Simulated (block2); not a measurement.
# DMRG/ANO-RCC-MB run of AgF (SMILES [F][Ag])

Aim: the energy change on altering one bond length of AgF at DMRG/ANO-RCC-MB, from 2 runs. 

Program for the calculation: block2 0.5.4.

2 further runs of the same task are left out: 2 set aside as unsound or not needed.

### 1 The system as given

AgF: 2 atoms, total charge 0, spin state singlet. SMILES: `[F][Ag]`. Geometry: relaxed at PBE0-D4/def2-TZVP.

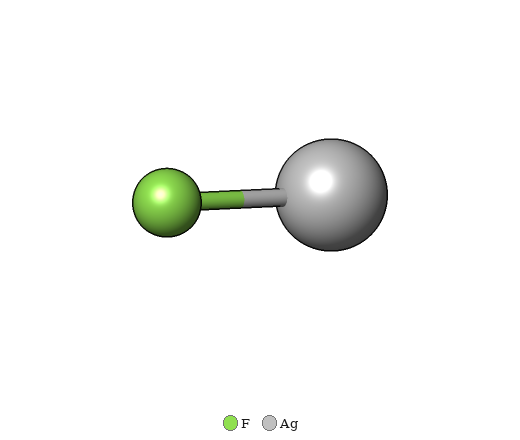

Viewed from a chosen angle; fluorine green, silver light grey.

### 2 A single-point energy at DMRG/ANO-RCC-MB

The input, make_fcidump.py:

```python
from pyscf import ao2mo, cc, dft, gto, mcscf, mp, scf
from pyscf.tools import fcidump

mol = gto.M(atom="mol.xyz", basis="ano-rcc-mb", charge=0, verbose=3)
print("basis functions = %d" % (mol.nao))
mf = scf.RHF(mol)
mf.conv_tol = 1e-10
mf.max_cycle = 200
mf.kernel()
if not mf.converged:
    mf = mf.newton().run(mf.mo_coeff, mf.mo_occ)
print("E(SCF) = %.10f" % (mf.e_tot))
# single-reference ladder for comparison
ref = mf
pt = mp.MP2(ref, frozen=15).run()
mycc = cc.CCSD(ref, frozen=15)
mycc.max_cycle = 150
mycc.kernel()
print("MP2 total energy = %.10f" % (pt.e_tot))
if mycc.converged:
    print("CCSD total energy = %.10f" % (mycc.e_tot))
    print(f"CCSD(T) total energy = {mycc.e_tot + mycc.ccsd_t():.10f}")
    print("T1 = %.4f" % (mycc.get_t1_diagnostic()))
# a few density functionals on the same geometry and basis
ks = dft.RKS(mol, xc="pbe0").set(conv_tol=1e-9, verbose=3).run()
if ks.converged:
    print(f"E(PBE0) = {ks.e_tot:.8f}")
ks = dft.RKS(mol, xc="blyp").set(conv_tol=1e-9, verbose=3).run()
if ks.converged:
    print("E(BLYP) = %.8f" % (ks.e_tot))
ks = dft.RKS(mol, xc="pbe").set(conv_tol=1e-9, verbose=3).run()
if ks.converged:
    print(f"E(PBE) = {ks.e_tot:.8f}")
ks = dft.RKS(mol, xc="wb97x").set(conv_tol=1e-9, verbose=3).run()
if ks.converged:
    print("E(wB97X) = %.8f" % (ks.e_tot))
ks = dft.RKS(mol, xc="b3lyp").set(conv_tol=1e-9, verbose=3).run()
if ks.converged:
    print("E(B3LYP) = %.8f" % (ks.e_tot))
# CCSD natural orbitals
occ_no, mo = mcscf.addons.make_natural_orbitals(cc.CCSD(mf, frozen=15).run())
mf.mo_coeff = mo
# FCIDUMP for the DMRG program
cas = mcscf.CASCI(mf, 17, 26)
h1, ecore = cas.get_h1eff()
fcidump.from_integrals("FCIDUMP", h1, cas.get_h2eff(), 17, 26, nuc=ecore, ms=0)
```

The input, input.conf:

```
sym c1
orbitals FCIDUMP
nelec 26
spin 0
irrep 1
schedule
0 75 1E-08 1E-04
3 150 1E-08 1E-05
7 150 1E-09 0.0
end
maxiter 13
sweep_tol 1E-06
fiedler
mem 2g
num_thrds 1
prefix ./tmp
outputlevel 1
onepdm
```

Started as:

```sh
$ python make_fcidump.py && block2main input.conf
```

The log of the run:

```text
$ python make_fcidump.py
basis functions = 32
converged SCF energy = -5177.86251875692
E(SCF) = -5177.8625187569
E(RMP2) = -5177.88889589382  E_corr = -0.0263771368969561
E(SCS-RMP2) = -5177.88927077075  E_corr = -0.0267520138302866
E(CCSD) = -5177.89413485352  E_corr = -0.03161609659822417
MP2 total energy = -5177.8888958938
CCSD total energy = -5177.8941348535
CCSD(T) correction = -0.00327822420702612
CCSD(T) total energy = -5177.8974130777
T1 = 0.0182
converged SCF energy = -5180.45981189531
E(PBE0) = -5180.45981190
converged SCF energy = -5181.07217302861
E(BLYP) = -5181.07217303
converged SCF energy = -5180.40165539613
E(PBE) = -5180.40165540
converged SCF energy = -5181.05207036206
E(wB97X) = -5181.05207036
converged SCF energy = -5180.95406015561
E(B3LYP) = -5180.95406016
E(CCSD) = -5177.89413485352  E_corr = -0.03161609659822417

$ block2main input.conf

[... 30 lines left out ...]
integral sym error =            0
[... 54 lines left out ...]
Final canonical form =  LLLLLLLLLLLLLLLLC 15
DMRG Energy = -5177.897485295885417
[... 22 lines left out ...]
Expectation | Direction = backward | BRA bond dimension =  150 | KET bond dimension =  150
Time elapsed =      0.266
NPDM Sorting | Nsites =    17 | Nmaxops =  2 | DotSite = 2 | SymbolFree = T | Compressed = T | LowMem = F | Mem = 2.26 KB
Ttotal =      0.000

DMRG OCC =   2.000 2.000 2.000 2.000 1.999 1.998 1.998 1.997 1.997 1.997 1.992 1.992 1.959 0.040 0.013 0.013 0.005
```

Run time: 86 s. Hardware: 1 thread of Arm Neoverse V1, shared host; peak memory 0.27 GiB.

### 3 The distorted shape: the energy at DMRG/ANO-RCC-MB

The input, integrals.py:

```python
from pyscf import ao2mo, cc, dft, gto, mcscf, mp, scf
from pyscf.tools import fcidump

geom = """
F      2.10437823    -0.80420130     1.04439872
Ag    -1.56941755     0.51797393    -0.79651956
"""
mol = gto.M(
    atom=geom,
    basis="ano-rcc-mb",
    unit="bohr",
    charge=0,
    verbose=3,
)
print("nao: %d" % (mol.nao))
mf = scf.RHF(mol)
mf.conv_tol = 1e-10
mf.max_cycle = 200
mf.kernel()
if not mf.converged:
    mf = mf.newton().run(mf.mo_coeff, mf.mo_occ)
print(f"E(HF): {mf.e_tot:.10f}")
# single-reference ladder for comparison
ref = mf
pt = mp.MP2(ref, frozen=15).run()
mycc = cc.CCSD(ref, frozen=15)
mycc.max_cycle = 150
mycc.kernel()
print("E(MP2): %.10f" % (pt.e_tot))
if mycc.converged:
    print(f"CCSD total energy: {mycc.e_tot:.10f}")
    print(f"CCSD(T) total energy: {mycc.e_tot + mycc.ccsd_t():.10f}")
    print(f"T1: {mycc.get_t1_diagnostic():.4f}")
# a few density functionals on the same geometry and basis
ks = dft.RKS(mol, xc="pbe0").set(conv_tol=1e-9, verbose=3).run()
if ks.converged:
    print(f"E(PBE0): {ks.e_tot:.8f}")
ks = dft.RKS(mol, xc="blyp").set(conv_tol=1e-9, verbose=3).run()
if ks.converged:
    print(f"E(BLYP): {ks.e_tot:.8f}")
ks = dft.RKS(mol, xc="pbe").set(conv_tol=1e-9, verbose=3).run()
if ks.converged:
    print("E(PBE): %.8f" % (ks.e_tot))
ks = dft.RKS(mol, xc="wb97x").set(conv_tol=1e-9, verbose=3).run()
if ks.converged:
    print("E(wB97X): %.8f" % (ks.e_tot))
ks = dft.RKS(mol, xc="b3lyp").set(conv_tol=1e-9, verbose=3).run()
if ks.converged:
    print("E(B3LYP): %.8f" % (ks.e_tot))
# natural orbitals of MP2 give a compact matrix product state
occ_no, mo = mcscf.addons.make_natural_orbitals(mp.MP2(mf, frozen=15).run())
mf.mo_coeff = mo
# FCIDUMP for the DMRG program
cas = mcscf.CASCI(mf, 17, 26)
h1, ecore = cas.get_h1eff()
fcidump.from_integrals("FCIDUMP", h1, cas.get_h2eff(), 17, 26, nuc=ecore, ms=0)
```

The input, block.conf:

```
sym c1
orbitals FCIDUMP
nelec 26
spin 0
irrep 1
occ 2 2 2 2 2 2 2 2 2 2 2 2 2 0 0 0 0
cbias 0.2
schedule
0 37 1E-09 1E-03
2 75 1E-09 1E-04
6 150 1E-09 1E-04
9 300 1E-09 1E-05
12 300 1E-10 0.0
end
maxiter 18
sweep_tol 1E-06
fiedler
mem 2g
num_thrds 1
prefix ./tmp
outputlevel 1
onepdm
```

Started as:

```sh
$ python integrals.py && block2main block.conf
```

The log of the run:

```text
$ python integrals.py
nao: 32
converged SCF energy = -5177.86019148065
E(HF): -5177.8601914807
E(RMP2) = -5177.88586867137  E_corr = -0.0256771907152881
E(SCS-RMP2) = -5177.88707051311  E_corr = -0.0268790324599793
E(CCSD) = -5177.89357595089  E_corr = -0.03338447023942096
E(MP2): -5177.8858686714
CCSD total energy: -5177.8935759509
CCSD(T) correction = -0.00359080252212191
CCSD(T) total energy: -5177.8971667534
T1: 0.0257
converged SCF energy = -5180.456974502
E(PBE0): -5180.45697450
converged SCF energy = -5181.07265456233
E(BLYP): -5181.07265456
converged SCF energy = -5180.4008696492
E(PBE): -5180.40086965
converged SCF energy = -5181.04777929946
E(wB97X): -5181.04777930
converged SCF energy = -5180.95248335034
E(B3LYP): -5180.95248335
E(RMP2) = -5177.88586867137  E_corr = -0.0256771907152881
E(SCS-RMP2) = -5177.88707051311  E_corr = -0.0268790324599793

$ block2main block.conf

[... 34 lines left out ...]
integral sym error =            0
[... 54 lines left out ...]
Final canonical form =  LLLLLLLLLLLLLLLLC 15
DMRG Energy = -5177.897256793512497
[... 22 lines left out ...]
Expectation | Direction = backward | BRA bond dimension =  300 | KET bond dimension =  300
Time elapsed =      0.905
NPDM Sorting | Nsites =    17 | Nmaxops =  2 | DotSite = 2 | SymbolFree = T | Compressed = T | LowMem = F | Mem = 2.26 KB
Ttotal =      0.000

DMRG OCC =   2.000 2.000 2.000 2.000 1.998 1.998 1.998 1.997 1.997 1.997 1.994 1.994 1.902 0.089 0.012 0.012 0.015
```

It took 3.2 min on 1 thread of Arm Neoverse V1, shared host; peak memory 0.49 GiB.

### 4 Summary of results

Level: DMRG/ANO-RCC-MB, 15 core orbitals frozen.

```
                                                          quantity           value
                              run 1, DMRG/ANO-RCC-MB: total energy  -5177.89749 Eh
            run 1, DMRG/ANO-RCC-MB: T1 diagnostic of the CCSD step           0.018
                                     distorted shape: total energy  -5177.89726 Eh
                   distorted shape: T1 diagnostic of the CCSD step           0.026
energy change with the F1–Ag2 bond stretched from 1.986 to 2.284 Å        0.006 eV
```

**Reading.** With the F1–Ag2 bond stretched from 1.986 to 2.284 Å the energy rises by 0.01 eV (0.1 kcal/mol). The first shape isn't relaxed at this level, so the change isn't measured from a minimum. The minimal basis adds a large error of its own. The basis (run 1, DMRG/ANO-RCC-MB) was made for a relativistic Hamiltonian, but the run is non-relativistic. The basis (distorted shape) was made for a relativistic Hamiltonian, but the run is non-relativistic.
